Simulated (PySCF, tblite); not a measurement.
# C7H15P: infrared bands, NMR shifts, electronic excitations and core binding energies in gas and solvents

Aim: compute the infrared bands, NMR shifts, electronic excitations and core binding energies of C7H15P (`CC[C@@H]1[C@@H](C)CP1C`), and see what a dielectric continuum does where one was used.

The runs use tblite 0.8.0 and PySCF 2.14.0, with density-fitted response routines of our own; the level of theory stands in each step. All values are computed, except where a source is named. Atoms count from 0, in the outputs and in this text.

## Step 1: The starting structure

23 atoms, charge 0, multiplicity 1; geometry from: force field or distance geometry start.

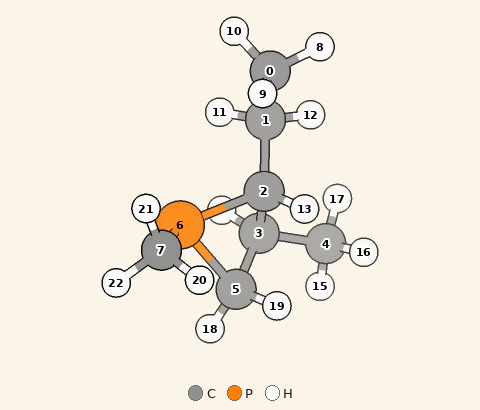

As it starts; carbon grey, phosphorus orange, hydrogen white, atoms numbered; sticks join atoms by distance.

## Step 2: Relaxing the molecule with GFN2-xTB

What the job is given:

```
{"job": {"kind": "relax", "xc": "GFN2-xTB", "basis": "xTB"}, "charge": 0, "multiplicity": 1}
C      2.610400     0.272100     0.698700
C      1.597300    -0.476800    -0.117100
C      0.165600    -0.122000     0.206200
C     -0.714000    -0.980600    -0.722500
C     -0.922600    -2.395200    -0.206200
C     -1.828100    -0.016900    -0.433300
P     -0.525200     1.308500    -0.755000
C     -0.994400     2.824100     0.155000
H      3.112000    -0.466000     1.371600
H      2.181100     1.112600     1.282100
H      3.395400     0.607600    -0.000200
H      1.721400    -0.266600    -1.190200
H      1.692500    -1.567800     0.101200
H     -0.162300    -0.223800     1.234400
H     -0.278200    -0.942200    -1.730600
H     -1.802400    -2.810800    -0.735500
H     -1.066300    -2.357600     0.885500
H     -0.025200    -2.977900    -0.448300
H     -2.642900    -0.025900    -1.147000
H     -2.132500    -0.083700     0.637700
H     -1.575700     2.668800     1.074700
H     -0.142500     3.511900     0.358700
H     -1.668200     3.435500    -0.509900
```

Command:

```
OMP_NUM_THREADS=1 python probes_run.py task.json out
```

The driver reads the jobs from task.json and runs them one after another.

The program printed:

```text
step      E/eV     max force
  0    -682.95497    1.962
  1    -683.20825    0.950
  2    -683.35848    0.793
  3    -683.46530    0.670
  4    -683.55764    0.572
  5    -683.62181    0.566
  6    -683.67403    0.483
  7    -683.71629    0.500
  8    -683.75439    0.508
  9    -683.78549    0.393
 10    -683.80793    0.443
 11    -683.82566    0.331
 12    -683.84186    0.377
 13    -683.85683    0.286
 14    -683.86966    0.288
 15    -683.88061    0.288
 16    -683.89190    0.268
 17    -683.90517    0.282
 18    -683.92066    0.226
 19    -683.93867    0.299
 20    -683.95984    0.351
 21    -683.98459    0.362
 22    -684.01100    0.381
 23    -684.03587    0.371
 24    -684.05783    0.311
 25    -684.07531    0.236
 26    -684.08844    0.242
 27    -684.10047    0.327
 28    -684.11278    0.367
 29    -684.12468    0.305
 30    -684.13481    0.201
 31    -684.14268    0.171
 32    -684.14997    0.231
 33    -684.15886    0.294
 34    -684.17001    0.271
 35    -684.18231    0.205
 36    -684.18758    0.193
 37    -684.19495    0.167
 38    -684.20216    0.187
 39    -684.20991    0.199
 40    -684.21576    0.163
 41    -684.22012    0.126
 42    -684.22376    0.138
 43    -684.22718    0.133
 44    -684.23109    0.136
 45    -684.23550    0.139
 46    -684.23919    0.163
 47    -684.24303    0.135
 48    -684.24713    0.143
 49    -684.25181    0.192
 50    -684.25701    0.215
 51    -684.26148    0.184
 52    -684.26578    0.129
 53    -684.26926    0.116
 54    -684.27259    0.123
 55    -684.27510    0.130
 56    -684.27813    0.129
 57    -684.28116    0.125
 58    -684.28422    0.121
 59    -684.28676    0.125
 60    -684.28925    0.140
 61    -684.29239    0.154
 62    -684.29639    0.165
 63    -684.29927    0.235
 64    -684.30269    0.115
 65    -684.30482    0.107
 66    -684.30772    0.099
 67    -684.30934    0.101
 68    -684.31186    0.089
 69    -684.31298    0.064
 70    -684.31375    0.054
 71    -684.31442    0.048
 72    -684.31509    0.054
 73    -684.31562    0.044
 74    -684.31606    0.058
 75    -684.31652    0.058
 76    -684.31703    0.055
 77    -684.31757    0.047
 78    -684.31808    0.041
 79    -684.31857    0.043
 80    -684.31912    0.053
 81    -684.31980    0.064
 82    -684.32062    0.079
 83    -684.32146    0.062
 84    -684.32223    0.061
 85    -684.32292    0.060
 86    -684.32356    0.057
 87    -684.32412    0.068
 88    -684.32461    0.062
 89    -684.32506    0.055
 90    -684.32555    0.050
 91    -684.32607    0.059
 92    -684.32655    0.054
 93    -684.32696    0.045
 94    -684.32735    0.054
 95    -684.32775    0.045
 96    -684.32814    0.052
 97    -684.32847    0.044
 98    -684.32884    0.039
 99    -684.32934    0.061
100    -684.33005    0.066
101    -684.33086    0.076
102    -684.33156    0.061
103    -684.33208    0.054
104    -684.33253    0.058
105    -684.33302    0.057
106    -684.33362    0.066
107    -684.33419    0.047
108    -684.33459    0.039
109    -684.33490    0.037
110    -684.33523    0.049
111    -684.33556    0.046
112    -684.33585    0.035
113    -684.33602    0.022
114    -684.33612    0.021
115    -684.33620    0.024
116    -684.33625    0.014
117    -684.33629    0.008
```

The steps of the relaxation: (not every step is listed)

| step | energy from step 0 (eV) | largest force (eV/Å) |
| --- | --- | --- |
| 0 | 0.0000 | 1.9620 |
| 1 | -0.2533 | 0.9499 |
| 2 | -0.4035 | 0.7931 |
| 3 | -0.5103 | 0.6700 |
| 4 | -0.6027 | 0.5718 |
| 5 | -0.6668 | 0.5656 |
| 6 | -0.7191 | 0.4830 |
| 7 | -0.7613 | 0.4997 |
| 8 | -0.7994 | 0.5082 |
| 18 | -0.9657 | 0.2264 |
| 28 | -1.1578 | 0.3669 |
| 38 | -1.2472 | 0.1871 |
| 48 | -1.2922 | 0.1426 |
| 58 | -1.3293 | 0.1210 |
| 68 | -1.3569 | 0.0891 |
| 78 | -1.3631 | 0.0406 |
| 88 | -1.3696 | 0.0622 |
| 98 | -1.3739 | 0.0387 |
| 108 | -1.3796 | 0.0385 |
| 112 | -1.3809 | 0.0351 |
| 113 | -1.3810 | 0.0217 |
| 114 | -1.3812 | 0.0213 |
| 115 | -1.3812 | 0.0240 |
| 116 | -1.3813 | 0.0142 |
| 117 | -1.3813 | 0.0085 |

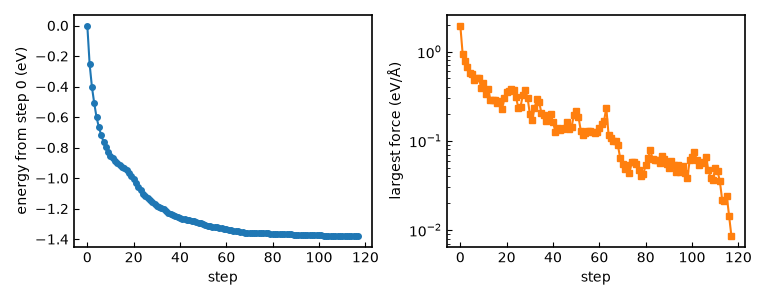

Energy and force, step by step.

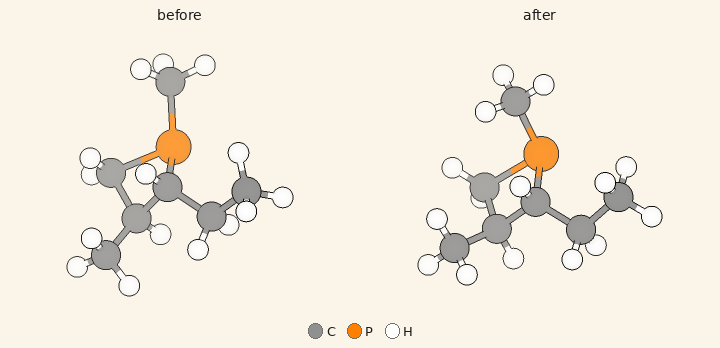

Before and after, at one scale.

Close pairs (by a distance rule), those that changed most:

```csv
bond,before (Å),after (Å),change (Å)
C7–H22,1.127,1.089,-0.038
C3–C5,1.501,1.539,+0.038
C2–P6,1.857,1.891,+0.035
C0–H8,1.118,1.088,-0.030
C5–H19,1.115,1.090,-0.025
C7–H21,1.114,1.089,-0.025
P6–C7,1.829,1.854,+0.025
C1–H12,1.117,1.094,-0.023
```

The next job starts from the end point, and lists it.

## Step 3: Harmonic vibrations with GFN2-xTB

What the job is given:

```
{"job": {"kind": "ir", "xc": "GFN2-xTB", "basis": "xTB"}, "charge": 0, "multiplicity": 1}
C      2.722992     0.582581     0.337908
C      1.803204    -0.453782    -0.292084
C      0.347797    -0.148022     0.018700
C     -0.709645    -1.013864    -0.695042
C     -1.310577    -2.130151     0.142790
C     -1.674420     0.128892    -1.057290
P     -0.360623     1.434360    -0.737101
C     -1.055832     2.247236     0.776864
H      2.637258     0.563669     1.422523
H      2.444802     1.576024    -0.012918
H      3.759902     0.396251     0.068662
H      1.948682    -0.453580    -1.375132
H      2.054847    -1.451940     0.078347
H      0.193858    -0.154697     1.102581
H     -0.279132    -1.442520    -1.604740
H     -2.079377    -2.657606    -0.418946
H     -1.762131    -1.729154     1.048554
H     -0.542480    -2.845817     0.429958
H     -2.065431     0.096854    -2.073377
H     -2.509793     0.209083    -0.361289
H     -1.482146     1.519572     1.465198
H     -0.260442     2.799682     1.274540
H     -1.826065     2.953914     0.471373
```

The program printed:

```text
mode    cm-1     km/mol
  1      40.8      0.77
  2      82.0      0.02
  3     133.0      0.49
  4     158.6      0.08
  5     183.5      0.28
  6     200.4      0.08
  7     247.5      0.15
  8     262.9      0.09
  9     285.9      0.06
 10     328.6      0.57
 11     403.9      0.48
 12     455.0      0.36
 13     504.1      0.74
 14     683.7      7.54
 15     716.3     20.75
 16     746.7     30.24
 17     788.8      9.90
 18     835.3      7.47
 19     868.5     12.94
 20     871.7     12.31
 21     905.5      8.53
 22     943.3      1.67
 23     982.4      5.21
 24     991.7     15.38
 25    1044.7      6.24
 26    1066.6      2.33
 27    1103.6      4.49
 28    1124.0      1.96
 29    1137.2      3.24
 30    1152.4      0.59
 31    1181.3      1.43
 32    1195.4      2.34
 33    1236.0      0.69
 34    1265.4      6.26
 35    1292.4      0.20
 36    1312.6      0.40
 37    1327.0      4.22
 38    1347.5      1.79
 39    1410.0      1.09
 40    1410.4      3.28
 41    1440.3      2.20
 42    1450.1      3.13
 43    1455.6      2.41
 44    1488.6      0.03
 45    1498.3      3.62
 46    1500.3      1.83
 47    1501.2      1.69
 48    1502.4      1.35
 49    2914.1     16.75
 50    2941.0     26.29
 51    2946.5     51.04
 52    2970.1      5.60
 53    2972.7     50.29
 54    2990.7     19.33
 55    2993.1     23.94
 56    3005.4     23.71
 57    3009.7     34.25
 58    3010.5     17.37
 59    3020.3     48.59
 60    3022.2     42.47
 61    3027.6     49.64
 62    3028.8     33.56
 63    3035.8     40.43
```

Which atoms move in the most intense modes:

| cm⁻¹ | km/mol | atoms |
| --- | --- | --- |
| 2946 | 51.0 | H12 81 % |
| 2973 | 50.3 | H19 57 %, H11 26 % |
| 3010 | 34.2 | H9 86 % |
| 3020 | 48.6 | H16 65 %, H15 24 % |
| 3022 | 42.5 | H17 44 %, H15 39 % |
| 3028 | 49.6 | H8 84 % |
| 3029 | 33.6 | H17 47 %, H15 29 %, H16 20 % |
| 3036 | 40.4 | H10 89 % |

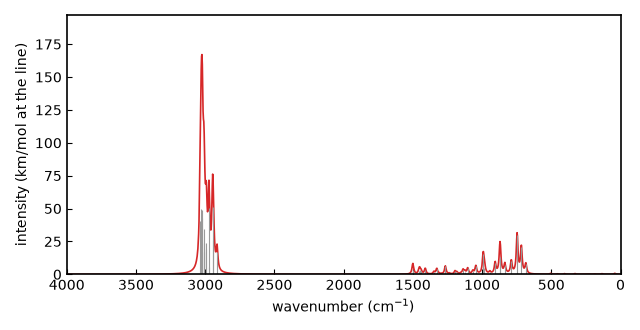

The infrared spectrum from these modes, unscaled. Lines are broadened to a width of 14 cm⁻¹ (Lorentzian).

## Step 4: Optimising the geometry at PBE0-D3(BJ)/def2-SVP

What the job is given:

```
{"job": {"xc": "PBE0", "basis": "def2-SVP", "d3": "d3bj", "grid": 1, "shake": 0.01, "kind": "geom"}, "charge": 0, "multiplicity": 1}
C      2.743400     0.557020     0.342090
C      1.797530    -0.458310    -0.294240
C      0.327600    -0.150340     0.010050
C     -0.676420    -1.011610    -0.698570
C     -1.313390    -2.136830     0.132240
C     -1.678330     0.133710    -1.059680
P     -0.351050     1.432360    -0.736860
C     -1.040370     2.252690     0.771810
H      2.635430     0.569070     1.441870
H      2.442110     1.573590    -0.002890
H      3.751040     0.393330     0.077490
H      1.954490    -0.452660    -1.368430
H      2.026570    -1.441730     0.068750
H      0.177170    -0.151930     1.109590
H     -0.283580    -1.453280    -1.604480
H     -2.079900    -2.643550    -0.411470
H     -1.760190    -1.718040     1.046500
H     -0.551740    -2.839980     0.435780
H     -2.067580     0.089030    -2.071090
H     -2.534730     0.215980    -0.356380
H     -1.498530     1.520190     1.455560
H     -0.252870     2.779340     1.265400
H     -1.818970     2.965480     0.449790
```

The program printed:

```text
step   0  E = -616.36261772  max force = 0.045072
step   1  E = -616.37118277  max force = 0.009514
step   2  E = -616.37156756  max force = 0.002087
step   3  E = -616.37168379  max force = 0.001413
step   4  E = -616.37180268  max force = 0.003998
step   5  E = -616.37193351  max force = 0.004620
step   6  E = -616.37204506  max force = 0.002434
step   7  E = -616.37210163  max force = 0.000322
step   8  E = -616.37210610  max force = 0.000273
optimisation converged
```

Run time: 4.4 min. Hardware: 1 thread of Arm Neoverse N1, shared host; peak memory 0.79 GiB.

The steps of the relaxation:

| step | energy from step 0 (eV) | largest force component (eV/Å) |
| --- | --- | --- |
| 0 | 0.0000 | 2.3177 |
| 1 | -0.2331 | 0.4892 |
| 2 | -0.2435 | 0.1073 |
| 3 | -0.2467 | 0.0727 |
| 4 | -0.2499 | 0.2056 |
| 5 | -0.2535 | 0.2376 |
| 6 | -0.2565 | 0.1252 |
| 7 | -0.2581 | 0.0166 |
| 8 | -0.2582 | 0.0140 |

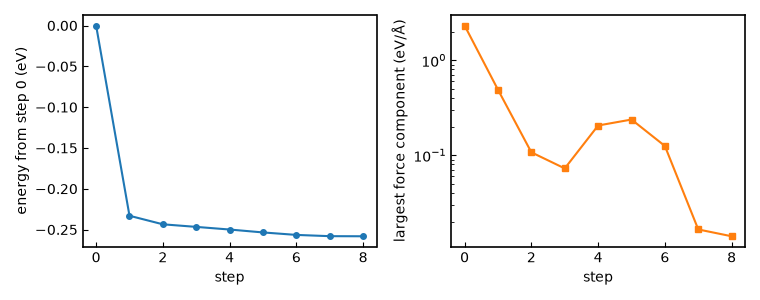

Energy and force, step by step.

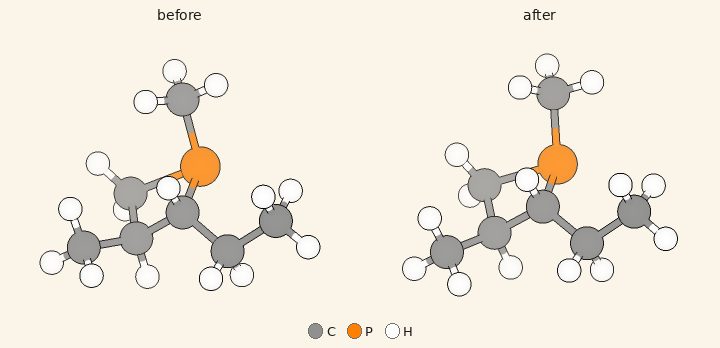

The geometry before (left) and after (right).

Close pairs (by a distance rule), those that changed most:

```
  bond  before (Å)  after (Å)  change (Å)
C0–H10       1.055      1.101      +0.046
 C2–C3       1.501      1.544      +0.044
C4–H15       1.068      1.102      +0.034
C7–H21       1.068      1.101      +0.033
C1–H12       1.073      1.106      +0.033
C3–H14       1.082      1.106      +0.024
 C3–C5       1.564      1.541      -0.023
C4–H17       1.080      1.102      +0.022
```

The end geometry stands in the next job.

```
                         at the end point                value
  point group (found at 0.08 Å tolerance)                   C1
rotational constants (GHz, main isotopes)  1.722, 1.585, 0.958
                        dipole moment (D)                 1.25
```

[end of part 1 of 4]
